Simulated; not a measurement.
# Single-point calculation of ZrSi₂

ZrSi₂ (I4/mmm, 3 atoms in the cell), computed with DFT, PBE, plane waves, PAW, no spin polarisation.

The structure was made by a generator, so it may or may not be a known phase. Figures and captions count atoms from 1; the log counts them from 0 in places.

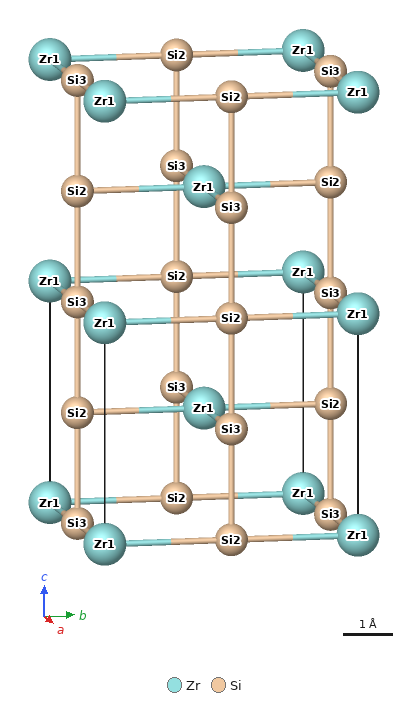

**Figure 1.** The input geometry (ball-and-stick view of the cell 2 times as large as that of the calculation, set on its symmetry axes, repeated 1 × 1 × 2, seen slightly off an axis; atoms are numbered from 1 in the order of the input). An atom can appear more than once, as a periodic image.

## Input
```yaml
crystal:
  lattice:
    - [-2.6601424474, 2.6601424474, 2.3063512233]
    - [2.6601424474, -2.6601424474, 2.3063512233]
    - [2.6601424474, 2.6601424474, -2.3063512233]
  atoms:
    - { symbol: Zr, position: [0.0, 0.0, 0.0] }
    - { symbol: Si, position: [0.5, 0.0, 0.5] }
    - { symbol: Si, position: [0.0, 0.5, 0.5] }
basis:
  ecutwfc: 420
kpoints:
  mp_grid: { grid: [14, 14, 14] }
hamiltonian:
  xc: pbe
scf:
  occupations: { method: methfessel_paxton, width: 0.1 }
  convergence: { dr2_threshold: 1.0e-09 }
output:
  forces: true
  eigenvalues: true
  stress: true
```

Run on 1 thread of Intel Xeon (Granite Rapids), 192 GiB of memory available, shared host.

Launch command:
```bash
dft run input.yaml --threads 1 --pin off --max-ram 2560MiB --backend cpu --events-out ev --progress --plain --runs-dir out
```

## Log
```
Warning: output.stress: scf.convergence.dr2_threshold = 1e-9 eV is looser than the 3e-10 eV advised for a printed stress (1e-10 eV for each atom of the cell: 3). What an SCF threshold leaves in a stress goes as its square root, and in the free energy as the threshold itself, and one threshold admits the most on a small cell: of the crystals measured, under no hybrid functional and no lock of the moments, on runs that ended without the residual-converged pass, on stresses that held no estimate of that error, the worst erred by over 100 MPa in a component at 1e-7 eV an atom and by under 5 at 1e-10. Set scf.convergence.dr2_threshold to 3e-10 eV or tighter. The threshold is an SCF's pass mark: one that does not reach it within its budget of iterations ends unconverged, or closes short of it on a stop that the run arms, and scf.convergence.dr2_threshold's page says what that costs each kind of run
Engine: dft, x86_64-unknown-linux-gnu
Pseudopotentials: kind: paw
Pseudopotential: Zr, paw, valence charge 12, recommended cutoff 420 eV (normal), Zr.paw
Pseudopotential: Si, paw, valence charge 4, recommended cutoff 420 eV (normal), Si.paw
Functional definition: PBE
  parameter kappa = 0.804
  parameter beta = 0.06672455060314922
  exchange = pbe_x(kappa = kappa, mu = beta*pi^2/3)
  correlation = pbe_c(beta = beta)
Crystal: 3 atoms, lattice volume = 65.282 Å³
Basis set: ecut = 420 eV, 1279 PW (Γ), exchange–correlation on 60×60×60 points (8 copies of the dense FFT grid, shifted against one another)
Bands: 14, of which v1, the nominal top of the filled ones, is band 10 counted from 1 (9 counted from 0)
Symmetry: 16 space group operations
Space group: I4/mmm (ITA 139), of the structure as read, at distance tolerance 4.0e-5 Å
k-points: 244 of 2744
Non-local potential: Zr, projectors of the file, l = 0: 3, l = 1: 2, l = 2: 2, l = 3: 2
Non-local potential: Si, projectors of the file, l = 0: 2, l = 1: 2, l = 2: 2
PAW form: soft (Blöchl's): semilocal exchange-correlation on the pseudo side does not see the compensation charge
PAW one-centre angular grid: Zr, 590 points (default); XC on 64 Gauss nodes
PAW one-centre angular grid: Si, 110 points (default); XC on 64 Gauss nodes
Initial density: superposition of atomic densities (neutral atoms: chi_scale 0, normalization atom), corrected by the library's trained network
Initial wavefunctions: pseudopotential atomic-orbital guess
Functional: x = pbe(κ = 0.804, μ = 0.2195149727645171), c = pbe(β = 0.06672455060314922)
SCF iter   1: F=—  HF=-5454.220438 eV  |F-HF|=—  |Δ(HF+E_count)|=         —  Δρ=7.34e-3  dr2=8.62e-2  ethr=1.77e-3  ⟨swp⟩=5.1  Hψ=19953  notcnv=0
preconditioner: auto → Kerker (q_TF=auto, 2.240 Å⁻¹)  [metal: Δε(μ)=0.008 eV  Ē_g=5.616 eV  σ=0.100 eV  W_gap=0.07  n_scr=12 (ndim 8)  ℏωp=15.9 eV  f_vac=0.000  D(μ)=2.45/eV (n_scr^D=16)]
SCF iter   2: F=—  HF=-5454.204727 eV  |F-HF|=—  |Δ(HF+E_count)|=   1.57e-2  S|Δr|=    0.00e0  Δρ=3.54e-3  dr2=1.71e-2  ethr=4.31e-4  ⟨swp⟩=1.0  Hψ=5370  notcnv=0
SCF iter   3: F=—  HF=-5454.201100 eV  |F-HF|=—  |Δ(HF+E_count)|=   3.63e-3  S|Δr|=    0.00e0  Δρ=1.28e-3  dr2=2.43e-3  ethr=8.54e-5  ⟨swp⟩=1.5  Hψ=3910  notcnv=0
SCF iter   4: F=—  HF=-5454.200576 eV  |F-HF|=—  |Δ(HF+E_count)|=   5.24e-4  S|Δr|=    0.00e0  Δρ=3.18e-4  dr2=1.01e-4  ethr=1.22e-5  ⟨swp⟩=2.5  Hψ=5342  notcnv=0
SCF iter   5: F=—  HF=-5454.200586 eV  |F-HF|=—  |Δ(HF+E_count)|=   9.55e-6  S|Δr|=    0.00e0  Δρ=6.56e-5  dr2=3.10e-6  ethr=5.03e-7  ⟨swp⟩=1.7  Hψ=4718  notcnv=0
SCF iter   6: F=—  HF=-5454.200571 eV  |F-HF|=—  |Δ(HF+E_count)|=   1.51e-5  S|Δr|=    0.00e0  Δρ=1.19e-5  dr2=7.21e-8  ethr=1.55e-8  ⟨swp⟩=2.4  Hψ=5196  notcnv=0
SCF iter   7: F=—  HF=-5454.200571 eV  |F-HF|=—  |Δ(HF+E_count)|=   5.48e-7  S|Δr|=    0.00e0  Δρ=2.51e-6  dr2=3.58e-9  ethr=3.61e-10  ⟨swp⟩=2.1  Hψ=5099  notcnv=0
SCF iter   8: F=-5454.200571 eV  HF=-5454.200571 eV  |F-HF|=6.64e-11  |Δ(HF+E_count)|=   3.26e-9  S|Δr|=    0.00e0  Δρ=3.76e-7  dr2=1.48e-10  ethr=5.00e-12  ⟨swp⟩=4.3  Hψ=12073  notcnv=0
SCF 1 converged in 8 iterations: F = -5454.200571 eV  dr2 = 1.48e-10
  greatest PAW one-centre occupation: 0.996 electrons in one spin orbital (limit 2), on the Zr atom at site 0 (counted from 0), in its partial waves of l = 0
```

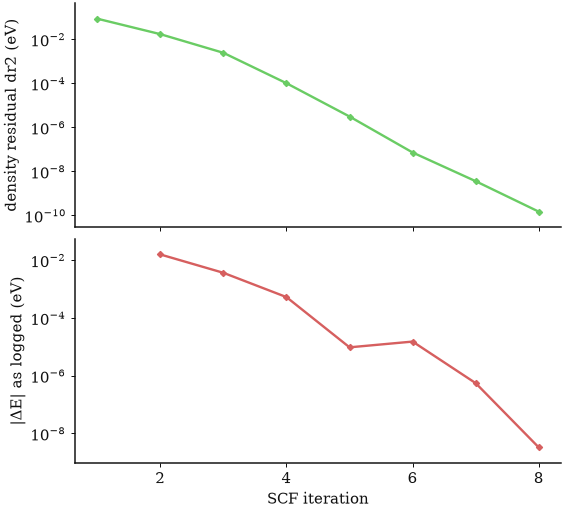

**Figure 2.** Convergence of the self-consistent field: density residual dr2 and size of the energy change against the SCF iteration. The residual falls at every step.

```
SCF converged after 8 iterations
Stability not checked: this state was not tested for a lower state beside it, because cold or Methfessel-Paxton smearing, or corrected tetrahedra, fill the levels in a way that the test cannot read (fill_not_monotonic; see scf.lower_state_search)
Free energy (F): -5454.200571 eV
Harris-Foulkes:  -5454.200571 eV  (|F-HF|=6.64e-11)
Internal energy: -5454.200288 eV  (E = F + TS)
E sigma→0 (E₀):  -5454.200500 eV
Entropy (-TS):   -0.000283 eV (-0.094 meV/atom)
Fermi energy:    9.041199 eV
--- Per-component energies (eV) ---
  E_band       = -134.806208
  E_kinetic    = 411.012668
  E_local      = -911.642681  (includes V_loc(G=0)·N_el)
  E_nonlocal   = 132.796039
  E_hartree    = 300.442291
  E_xc         = -271.215807
  E_vxc        = -283.198972  (∫ρ·V_xc dr)
  E_paw        = -3978.994404  (= ΣΔE_a)
  E_vpaw       = -84.657608  (= ΣTr[D̂ρ^β])
  E_aug_tail   = 0.000036  (compensation charges beyond the density's cutoff)
  E_ewald      = -1136.598431
  E_smearing   = -0.000283  (= −TS)
  E_closure    = -0.000000  (closes the sum)
  Σ components = -5454.200571   (vs F -5454.200571, Δ=0.00e0)
--- Forces (eV/Å), atoms counted from 1 ---
  atom   1  Zr     0.00000000     0.00000000     0.00000000
  atom   2  Si    -0.00000000    -0.00000000    -0.00000000
  atom   3  Si     0.00000000     0.00000000     0.00000000
  max |Σ_I F_I| component: 7.89e-31 eV/Å
--- Stress (GPa, compression-positive) ---
       -0.001703       0.000000       0.000000
        0.000000      -0.001703      -0.000000
        0.000000      -0.000000      -0.078461
  P = ⅓ Tr σ = -0.0273 GPa (-0.273 kbar)
--- Band table (eV; the first three rows and the last of 244) ---
  k-point 0: bands = ["-40.6172", "-18.6995", "-18.6069", "-18.6069", "-1.9541", "5.3779", "5.6351", "7.9511", "8.3662", "8.3662", "8.4716", "8.4716", "8.9845", "11.0119"]
  k-point 1: bands = ["-40.6172", "-18.6999", "-18.6087", "-18.6069", "-1.9095", "5.3007", "5.6299", "7.4269", "8.3482", "8.5262", "8.5469", "8.6155", "9.0151", "10.7648"]
  k-point 2: bands = ["-40.6170", "-18.7010", "-18.6140", "-18.6068", "-1.7795", "5.1104", "5.6244", "6.5923", "8.2280", "8.6887", "8.6892", "8.8679", "9.0010", "10.5364"]
  k-point 243: bands = ["-40.6149", "-18.7157", "-18.6314", "-18.6314", "-0.6724", "4.3216", "4.4415", "5.4869", "5.4869", "9.1557", "10.0119", "10.0119", "10.1849", "11.3130"]
```

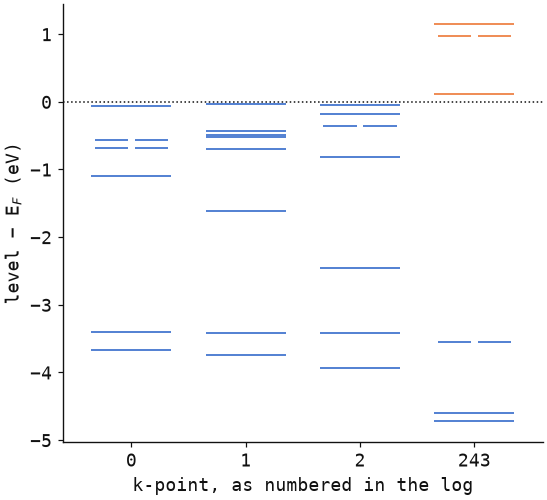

**Figure 3.** Kohn–Sham levels near the Fermi level (dotted) at the few k-points that the log prints; levels within 0.02 eV of each other stand side by side. The system is metallic on the full mesh.

## Key numbers

| quantity | value |
| --- | --- |
| outcome | converged |
| space group (tolerance 0.01 Å) | I4/mmm (139) |
| electrons treated | 20 |
| free energy | −5454.2006 eV |
| Fermi energy | 9.041 eV |
| gap on the k-point mesh | none (metallic) |
| pressure | −0.03 GPa |
| largest force (length of the vector) | under 0.001 eV/Å |
| wall time | 7 s |
| peak memory | 0.52 GiB |

Settings chosen away from the usual ones: scf.convergence.dr2_threshold set to 1e-09; scf.occupations.method set to methfessel_paxton (from gaussian). The program warns: the SCF threshold is looser than advised for the printed stress.
